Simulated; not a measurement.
# Energy and gradient calculation, with input and output: ZrCl4

- system: ZrCl4, SMILES Cl[Zr](Cl)(Cl)Cl
- method: CCSDT(Q)/B/STO-3G, RHF

The geometry comes from this level: PBE0-D4/def2-TZVP. Figures and captions count atoms from 1; the log counts them from 0 in places.

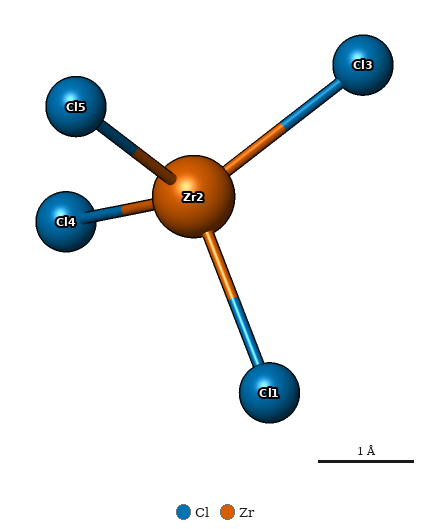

Fig. 1: The structure (ball-and-stick view, seen at a tilt; atoms are numbered from 1 in the order of the input). Sticks mark near contacts. Bond lengths as drawn: Cl–Zr 2.32 Å.

### Input file
```yaml
crystal:
  periodic: [false, false, false]
  atoms:
    - symbol: Cl
      position_ang: [-0.109970, -0.230800, 2.301810]
    - symbol: Zr
      position_ang: [0.000020, 0.000000, -0.000020]
    - symbol: Cl
      position_ang: [1.545400, -1.499220, -0.853260]
    - symbol: Cl
      position_ang: [-2.081750, -0.430080, -0.919260]
    - symbol: Cl
      position_ang: [0.646280, 2.160110, -0.529270]
basis:
  gaussian: {orbitals: STO-3G, fitting: {mean_field: x2c-jfit}}
correlation: {method: ccsdt_q_b}
output: {forces: true}
```

Command:
```bash
dft run run.yaml --threads 1 --pin off --max-ram 3480MiB --events-out events.jsonl --progress --plain --runs-dir runs
```

### What the program printed
```
Functional definition: HF
  name "HF"
  exchange = exact_x
  correlation = 0
444 factors; integrals over basis functions are off by at most 3.2e1 eV
mean field evaluation 1: about -144279.9059 eV, gradient 3.5e1 eV
mean field evaluation 2: about -144283.2514 eV, gradient 2.6e1 eV
mean field evaluation 4: about -144285.4449 eV, gradient 1.2e-1 eV
mean field evaluation 8: about -144283.2530 eV, gradient 2.6e1 eV
mean field -144285.44503089 eV, -5302.3923046979 hartree, gradient 4.9e-7 eV, S^2 0.000000; 0 other end points of the search recorded, 0 dependent functions left out
34 core orbitals not correlated: weight in the atoms' cores, before any rotation towards them, 0.999 or more for the frozen orbitals, at most 0.000 for the correlated occupied ones
reference -144285.44503089 eV, -5302.3923046979 hartree; 20, 20 occupied and 9, 9 virtual orbitals, 444 factors
second order -3.39263603 eV of doubles, -0.00000000 eV of singles
cycle   1  -3.31676563 eV  change    7.6e-2 eV  update   1.4e-1
cycle   2  -3.72102666 eV  change   -4.0e-1 eV  update   8.3e-2
cycle   3  -3.90054513 eV  change   -1.8e-1 eV  update   2.6e-2
cycle   4  -3.90428890 eV  change   -3.7e-3 eV  update   6.1e-3
cycle   5  -3.89355986 eV  change    1.1e-2 eV  update   2.6e-3
cycle   6  -3.89484791 eV  change   -1.3e-3 eV  update   7.0e-4
cycle   7  -3.89608867 eV  change   -1.2e-3 eV  update   2.5e-4
cycle   8  -3.89592676 eV  change    1.6e-4 eV  update   9.4e-5
cycle   9  -3.89582094 eV  change    1.1e-4 eV  update   2.3e-5
cycle  10  -3.89585512 eV  change   -3.4e-5 eV  update   8.7e-6
cycle  11  -3.89584372 eV  change    1.1e-5 eV  update   3.0e-6
cycle  12  -3.89584490 eV  change   -1.2e-6 eV  update   8.6e-7
perturbative correction 0.02482476 eV, 0.0009122933 hartree
the calculation of the forces begins
Total energy: -144289.31605102 eV, -5302.5345620639 hartree
Atom 0 at    -0.109970    -0.230800     2.301810 Å, force     0.038838     0.081406    -0.811925 eV/Å
Atom 1 at     0.000020     0.000000    -0.000020 Å, force     0.000409    -0.000022     0.000033 eV/Å
Atom 2 at     1.545400    -1.499220    -0.853260 Å, force    -0.545370     0.529121     0.301097 eV/Å
Atom 3 at    -2.081750    -0.430080    -0.919260 Å, force     0.734091     0.151641     0.324096 eV/Å
Atom 4 at     0.646280     2.160110    -0.529270 Å, force    -0.227968    -0.762146     0.186700 eV/Å
Dipole moment:     0.000013    -0.000002    -0.000024 e Å
```

### Summary

```tsv
quantity	value
outcome	converged
total energy	−5302.534562 hartree
SCF energy	−5302.392305 hartree
MP2 energy	−5302.516982 hartree
correlation energy	−0.142257 hartree
basis functions	63
largest force	0.817 eV/Å
T1 diagnostic	0.014
SCF solution under orbital rotations	stable
hardware	1 thread of Arm Neoverse V2, 24 GiB of memory available, shared host
wall time	4.4 min
peak memory	0.94 GiB
```
